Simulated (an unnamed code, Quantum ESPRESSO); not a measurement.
## KBeCl3 (Pm-3m): third-order response

Which lines does KBeCl3 (Pm-3m) show in Raman and infrared spectra?

Main program and level: Quantum ESPRESSO 8.0 development, patched; DFT LDA, scalar-relativistic, plane waves, PseudoDojo norm-conserving pseudopotentials.

The structure was built from a prototype and need not be the compound's stable phase.

## 1. Starting point

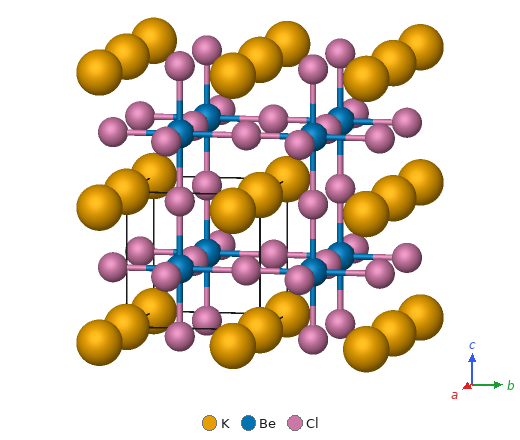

The cell as given, slightly off an axis (potassium orange, beryllium blue, chlorine pink). 2×2×2 cells are drawn. Some periodic images of atoms are drawn too.

As a file:

```cif
data_structure
_symmetry_space_group_name_H-M 'P 1'
_symmetry_Int_Tables_number 1
_cell_length_a 4.3844
_cell_length_b 4.3844
_cell_length_c 4.3844
_cell_angle_alpha 90.000
_cell_angle_beta 90.000
_cell_angle_gamma 90.000
_cell_volume 84.28
loop_
_atom_site_label
_atom_site_type_symbol
_atom_site_fract_x
_atom_site_fract_y
_atom_site_fract_z
_atom_site_occupancy
K1 K 0.00000 0.00000 0.00000 1
Be2 Be 0.50000 0.50000 0.50000 1
Cl3 Cl 0.50000 0.50000 0.00000 1
Cl4 Cl 0.50000 0.00000 0.50000 1
Cl5 Cl 0.00000 0.50000 0.50000 1
```

## 2. A probe with smearing

A cheap run with smearing and empty bands tells whether the crystal has a gap, which decides between fixed occupations and smearing later on.

The input, probe.in:

```
&control
   calculation = 'scf'
   prefix = 'x'
   outdir = './tmp'
   pseudo_dir = './pseudo'
   tprnfor = .true.
   tstress = .true.
   verbosity = 'high'
/
&system
   ibrav = 1
   celldm(1) = 8.28531522
   nat = 5
   ntyp = 3
   ecutwfc = 88.0
   occupations = 'smearing'
   smearing = 'gaussian'
   degauss = 0.01
/
&electrons
   conv_thr = 1.0d-07
   mixing_beta = 0.7
   electron_maxstep = 100
/
ATOMIC_SPECIES
 K      39.0983  K.upf
 Be      9.0122  Be.upf
 Cl     35.4500  Cl.upf
ATOMIC_POSITIONS crystal
 K      0.000000000   0.000000000   0.000000000
 Be     0.500000000   0.500000000   0.500000000
 Cl     0.500000000   0.500000000   0.000000000
 Cl     0.500000000   0.000000000   0.500000000
 Cl     0.000000000   0.500000000   0.500000000
K_POINTS automatic
 4 4 4 0 0 0
```

On the command line:

```sh
$ OMP_NUM_THREADS=1 mpirun -n 4 pw.x -nk 4 -in probe.in > probe.out
```

Log:

```text
[banners, grids, parts of the stress and lines that vanish by symmetry left out]
Program PWSCF v.8.0dev
     bravais-lattice index     =            1
     lattice parameter (alat)  =       8.2853  a.u.
[...]
kinetic-energy cutoff     =      88.0000  Ry
     charge density cutoff     =     352.0000  Ry
     scf convergence threshold =      1.0E-07
[...]
Exchange-correlation= SLA-PW-NOGX-NOGC
                           (   1   4   0   0   0   0   0)
[...]
48 Sym. Ops., with inversion, found
[...]
(     0          1          0      )
                  (     0          0          1      )
[...]
(  0.0000000  1.0000000  0.0000000 )
                  (  0.0000000  0.0000000  1.0000000 )
[...]
(     0         -1          0      )
                  (     0          0          1      )
[...]
number of k points=    10  Gaussian smearing, width (Ry)=  0.0100
[...]
c_bands:  1 eigenvalues not converged
     c_bands:  1 eigenvalues not converged
[...]
End of self-consistent calculation
[...]
the Fermi energy is     7.3086 ev
!    total energy              =    -186.42502579 Ry
[...]
convergence has been achieved in   7 iterations
[...]
atom    1 type  1   force =     0.00000000    0.00000000    0.00000000
     atom    2 type  2   force =     0.00000000    0.00000000    0.00000000
     atom    3 type  3   force =     0.00000000    0.00000000    0.00000000
     atom    4 type  3   force =     0.00000000    0.00000000    0.00000000
     atom    5 type  3   force =     0.00000000    0.00000000    0.00000000
[...]
Total force =     0.000000     Total SCF correction =     0.000000
[...]
total   stress  (Ry/bohr**3)                   (kbar)     P=       66.48
[...]
XML data file, charge density, pseudopotentials, collected wavefunctions

   JOB DONE.
```

The job ended after 6.2 s (4 MPI ranks of Intel Xeon Platinum 8559C (Emerald Rapids), shared host; 24 s of CPU time).

Numbers from this step:

```yaml
volume_per_atom: 16.86 Å³
pressure: 6.648 GPa
gap_on_the_k_mesh: 2.689 eV
```

A gap of 2.7 eV opens on this mesh, so the crystal is taken as an insulator; the start stands at 6.6 GPa.

## 3. Relaxing the cell and atoms

The relaxation runs at a cutoff a fifth above that of the response, since stress converges more slowly with the basis than frequencies do. Forces and stress are brought to rest with tight thresholds.

The input, relax.in:

```
&control
   calculation = 'vc-relax'
   prefix = 'x'
   outdir = './tmp'
   pseudo_dir = './pseudo'
   tprnfor = .true.
   tstress = .true.
   forc_conv_thr = 2.0d-05
   etot_conv_thr = 1.0d-07
   nstep = 40
/
&system
   ibrav = 1
   celldm(1) = 8.28531522
   nat = 5
   ntyp = 3
   ecutwfc = 106
   occupations = 'fixed'
   nbnd = 19
/
&electrons
   conv_thr = 1.0d-11
   mixing_beta = 0.7
   electron_maxstep = 100
/
&ions
/
&cell
   press_conv_thr = 0.2
/
ATOMIC_SPECIES
 K      39.0983  K.upf
 Be      9.0122  Be.upf
 Cl     35.4500  Cl.upf
ATOMIC_POSITIONS crystal
 K      0.000000000   0.000000000   0.000000000
 Be     0.500000000   0.500000000   0.500000000
 Cl     0.500000000   0.500000000   0.000000000
 Cl     0.500000000   0.000000000   0.500000000
 Cl     0.000000000   0.500000000   0.500000000
K_POINTS automatic
 4 4 4 0 0 0
```

On the command line:

```sh
$ OMP_NUM_THREADS=1 mpirun -n 4 pw.x -nk 4 -in relax.in > relax.out
```

Log:

```text
[banners, grids, parts of the stress and lines that vanish by symmetry left out]
[banner, memory and clock lines left out]
Program PWSCF v.8.0dev

[...]
kinetic-energy cutoff     =     106.0000  Ry
     charge density cutoff     =     424.0000  Ry
     scf convergence threshold =      1.0E-11
[...]
energy convergence thresh.=      1.0E-07
     force convergence thresh. =      2.0E-05
     press convergence thresh. =      2.0E-01
     Exchange-correlation= SLA-PW-NOGX-NOGC
                           (   1   4   0   0   0   0   0)
[...]
48 Sym. Ops., with inversion, found
[...]
number of k points=    10
[...]
c_bands: 1 eigenvalues not converged on the other pools
[...]
End of self-consistent calculation
[...]
highest occupied, lowest unoccupied level (ev):     5.8041    8.4932
!    total energy              =    -186.42504561 Ry
[...]
convergence has been achieved in  11 iterations
[...]
atom    1 type  1   force =     0.00000000    0.00000000    0.00000000
     atom    2 type  2   force =     0.00000000    0.00000000    0.00000000
     atom    3 type  3   force =     0.00000000    0.00000000    0.00000000
     atom    4 type  3   force =     0.00000000    0.00000000    0.00000000
     atom    5 type  3   force =     0.00000000    0.00000000    0.00000000
     Total force =     0.000000     Total SCF correction =     0.000000
[...]
total   stress  (Ry/bohr**3)                   (kbar)     P=       66.57
[...]
number of bfgs steps    =   0
[...]
CELL_PARAMETERS (alat=  8.28531522)
[...]
ATOMIC_POSITIONS (crystal)
K                0.0000000000        0.0000000000        0.0000000000
Be               0.5000000000        0.5000000000        0.5000000000
Cl               0.5000000000        0.5000000000        0.0000000000
Cl               0.5000000000        0.0000000000        0.5000000000
[...]
New effective cutoffs (rho, wfc):  414.42  103.64
[...]
End of self-consistent calculation
[...]
highest occupied, lowest unoccupied level (ev):     5.3534    8.0128
!    total energy              =    -186.43212468 Ry
[...]
convergence has been achieved in   8 iterations
[...]
atom    1 type  1   force =     0.00000000    0.00000000    0.00000000
     atom    2 type  2   force =     0.00000000    0.00000000    0.00000000
     atom    3 type  3   force =     0.00000000    0.00000000    0.00000000
     atom    4 type  3   force =     0.00000000    0.00000000    0.00000000
     atom    5 type  3   force =     0.00000000    0.00000000    0.00000000
     Total force =     0.000000     Total SCF correction =     0.000000
[...]
total   stress  (Ry/bohr**3)                   (kbar)     P=       40.83
[...]
number of bfgs steps    =   1
[...]
CELL_PARAMETERS (alat=  8.28531522)
[...]
ATOMIC_POSITIONS (crystal)
[...]
New effective cutoffs (rho, wfc):  404.40  101.13
[...]
End of self-consistent calculation
[...]
highest occupied, lowest unoccupied level (ev):     4.8822    7.4957
!    total energy              =    -186.43635930 Ry
[...]
convergence has been achieved in   9 iterations
[...]
atom    1 type  1   force =     0.00000000    0.00000000    0.00000000
     atom    2 type  2   force =     0.00000000    0.00000000    0.00000000
     atom    3 type  3   force =     0.00000000    0.00000000    0.00000000
     atom    4 type  3   force =     0.00000000    0.00000000    0.00000000
[...]
Total force =     0.000000     Total SCF correction =     0.000000
[...]
total   stress  (Ry/bohr**3)                   (kbar)     P=       16.60
[...]
number of bfgs steps    =   2
[...]
CELL_PARAMETERS (alat=  8.28531522)
[...]
ATOMIC_POSITIONS (crystal)
[...]
New effective cutoffs (rho, wfc):  397.47   99.40
[...]
End of self-consistent calculation
[...]
highest occupied, lowest unoccupied level (ev):     4.5606    7.1337
!    total energy              =    -186.43733240 Ry
[...]
convergence has been achieved in   9 iterations
[...]
Total force =     0.000000     Total SCF correction =     0.000000
[...]
total   stress  (Ry/bohr**3)                   (kbar)     P=        1.61
[...]
number of bfgs steps    =   3
[...]
CELL_PARAMETERS (alat=  8.28531522)
[...]
ATOMIC_POSITIONS (crystal)
[...]
New effective cutoffs (rho, wfc):  396.73   99.22
[...]
End of self-consistent calculation
[...]
highest occupied, lowest unoccupied level (ev):     4.5262    7.0945
!    total energy              =    -186.43734248 Ry
[...]
convergence has been achieved in   7 iterations
[...]
Total force =     0.000000     Total SCF correction =     0.000000
[...]
total   stress  (Ry/bohr**3)                   (kbar)     P=        0.08
[...]
number of bfgs steps    =   4
[...]
CELL_PARAMETERS (alat=  8.28531522)
[...]
ATOMIC_POSITIONS (crystal)
[...]
New effective cutoffs (rho, wfc):  396.69   99.21
[...]
End of self-consistent calculation
[...]
highest occupied, lowest unoccupied level (ev):     4.5245    7.0925
!    total energy              =    -186.43734251 Ry
[...]
convergence has been achieved in   5 iterations
[...]
atom    3 type  3   force =     0.00000000    0.00000000    0.00000000
     atom    4 type  3   force =     0.00000000    0.00000000    0.00000000
     atom    5 type  3   force =     0.00000000    0.00000000    0.00000000
     Total force =     0.000000     Total SCF correction =     0.000000
[...]
total   stress  (Ry/bohr**3)                   (kbar)     P=        0.00
[...]
bfgs converged in   6 scf cycles and   5 bfgs steps
[...]
End of BFGS Geometry Optimization
     Final enthalpy           =    -186.4373425077 Ry
     File ./tmp/x.bfgs deleted, as requested
[...]
CELL_PARAMETERS (alat=  8.28531522)
[...]
ATOMIC_POSITIONS (crystal)
[...]
Cl               0.5000000000        0.0000000000        0.5000000000
Cl               0.0000000000        0.5000000000        0.5000000000
[...]
Final scf calculation at the relaxed structure.
[...]
kinetic-energy cutoff     =     106.0000  Ry
     charge density cutoff     =     424.0000  Ry
     scf convergence threshold =      1.0E-13
[...]
press convergence thresh. =      2.0E-01
     Exchange-correlation= SLA-PW-NOGX-NOGC
                           (   1   4   0   0   0   0   0)
[...]
48 Sym. Ops., with inversion, found
[...]
number of k points=    10
[...]
End of self-consistent calculation
[...]
highest occupied, lowest unoccupied level (ev):     4.5245    7.0925
!    total energy              =    -186.43734704 Ry
[...]
convergence has been achieved in  14 iterations
[...]
atom    1 type  1   force =     0.00000000    0.00000000    0.00000000
     atom    2 type  2   force =     0.00000000    0.00000000    0.00000000
     atom    3 type  3   force =     0.00000000    0.00000000    0.00000000
     atom    4 type  3   force =     0.00000000    0.00000000    0.00000000
     atom    5 type  3   force =     0.00000000    0.00000000    0.00000000
     Total force =     0.000000     Total SCF correction =     0.000000
[...]
total   stress  (Ry/bohr**3)                   (kbar)     P=       -0.00
[...]
XML data file, charge density, pseudopotentials, collected wavefunctions
```

It took 54 s on 4 MPI ranks.

Step by step:

| step | energy less that of the first step (eV) | largest force (eV/Å) | pressure (GPa) | volume (Å³) |
| --- | --- | --- | --- | --- |
| 1 | 0.0000 | 0.0000 | 6.66 | 84.28 |
| 2 | -0.0963 | 0.0000 | 4.08 | 87.17 |
| 3 | -0.1539 | 0.0000 | 1.66 | 90.43 |
| 4 | -0.1672 | 0.0000 | 0.16 | 92.81 |
| 5 | -0.1673 | 0.0000 | 0.01 | 93.07 |
| 6 | -0.1673 | 0.0000 | 0.00 | 93.08 |
| 7 | -0.1674 | 0.0000 | 0.00 | 93.08 |

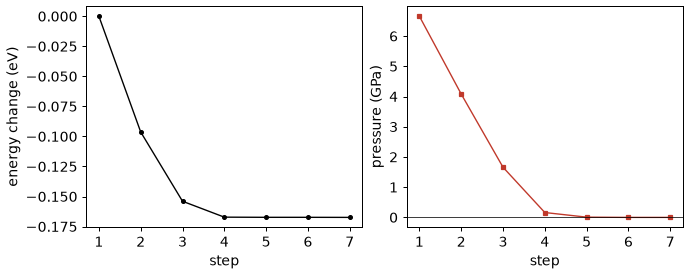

Energy and pressure along the relaxation.

| conventional cell, symmetrised | before | after | change |
| --- | --- | --- | --- |
| a (Å) | 4.384 | 4.532 | +3.4 % |
| b (Å) | 4.384 | 4.532 | +3.4 % |
| c (Å) | 4.384 | 4.532 | +3.4 % |
| volume (Å³/atom) | 16.86 | 18.62 | +10.4 % |

Final coordinates:

```
K Be Cl
1.0
     4.53199    0.00000    0.00000
     0.00000    4.53199    0.00000
     0.00000    0.00000    4.53199
K Be Cl
1 1 3
Direct
  0.00000 0.00000 0.00000
  0.50000 0.50000 0.50000
  0.50000 0.50000 0.00000
  0.50000 0.00000 0.50000
  0.00000 0.50000 0.50000
```

The last row of the table of steps is pw.x's closing run on a basis chosen anew for the final cell, so its energy can jump.

This step gave:

- volume per atom: 18.62 Å³
- pressure: 0 GPa
- gap on the k-mesh: 2.568 eV

The volume changes by +10.4 % from the cell with which this run began.

## 4. Self-consistent run for the response

Perturbation theory inherits every error of the wavefunctions, so the threshold is set near the limit of the arithmetic. With a gap, occupations are fixed, which also allows the response to an electric field.

The input, scf.in:

```
&control
   calculation = 'scf'
   prefix = 'x'
   outdir = './tmp'
   pseudo_dir = './pseudo'
   tprnfor = .true.
   tstress = .true.
/
&system
   ibrav = 1
   celldm(1) = 8.56422744
   nat = 5
   ntyp = 3
   ecutwfc = 88.0
   occupations = 'fixed'
   nbnd = 19
/
&electrons
   conv_thr = 1.0d-12
   mixing_beta = 0.7
   electron_maxstep = 100
/
ATOMIC_SPECIES
 K      39.0983  K.upf
 Be      9.0122  Be.upf
 Cl     35.4500  Cl.upf
ATOMIC_POSITIONS crystal
 K      0.000000000   0.000000000   0.000000000
 Be     0.500000000   0.500000000   0.500000000
 Cl     0.500000000   0.500000000   0.000000000
 Cl     0.500000000   0.000000000   0.500000000
 Cl     0.000000000   0.500000000   0.500000000
K_POINTS automatic
 4 4 4 0 0 0
```

On the command line:

```sh
$ OMP_NUM_THREADS=1 mpirun -n 4 pw.x -nk 4 -in scf.in > scf.out
```

Log:

```text
[banners, grids, parts of the stress and lines that vanish by symmetry left out]
[banner, memory and clock lines left out]
Program PWSCF v.8.0dev

[...]
kinetic-energy cutoff     =      88.0000  Ry
     charge density cutoff     =     352.0000  Ry
     scf convergence threshold =      1.0E-12
[...]
Exchange-correlation= SLA-PW-NOGX-NOGC
                           (   1   4   0   0   0   0   0)
[...]
48 Sym. Ops., with inversion, found
[...]
number of k points=    10
[...]
End of self-consistent calculation
[...]
highest occupied, lowest unoccupied level (ev):     4.5245    7.0926
!    total energy              =    -186.43732810 Ry
[...]
convergence has been achieved in  13 iterations
[...]
atom    1 type  1   force =     0.00000000    0.00000000    0.00000000
     atom    2 type  2   force =     0.00000000    0.00000000    0.00000000
     atom    3 type  3   force =     0.00000000    0.00000000    0.00000000
     atom    4 type  3   force =     0.00000000    0.00000000    0.00000000
     atom    5 type  3   force =     0.00000000    0.00000000    0.00000000
     Total force =     0.000000     Total SCF correction =     0.000000
[...]
total   stress  (Ry/bohr**3)                   (kbar)     P=       -0.04
[...]
XML data file, charge density, pseudopotentials, collected wavefunctions
```

Wall time 9.7 s (4 MPI ranks); 38 s of CPU time.

This step gave:

```yaml
pressure: -0.004 GPa
```

The cell stands at -0.004 GPa, close enough for phonons.

(Part 1 of 3 ends here.)

[Host names and launcher messages were left out of these logs when they were recorded.]

[Logs are printed without paths, hosts, clocks, repeated set-up lines and the standing remarks that a program may print on its own settings, such as how far it seeks lower states.]

[Hosts, paths, dates, database ids (printed as entryN), source tags and the programs' standing remarks are cut or masked in the printed files.]
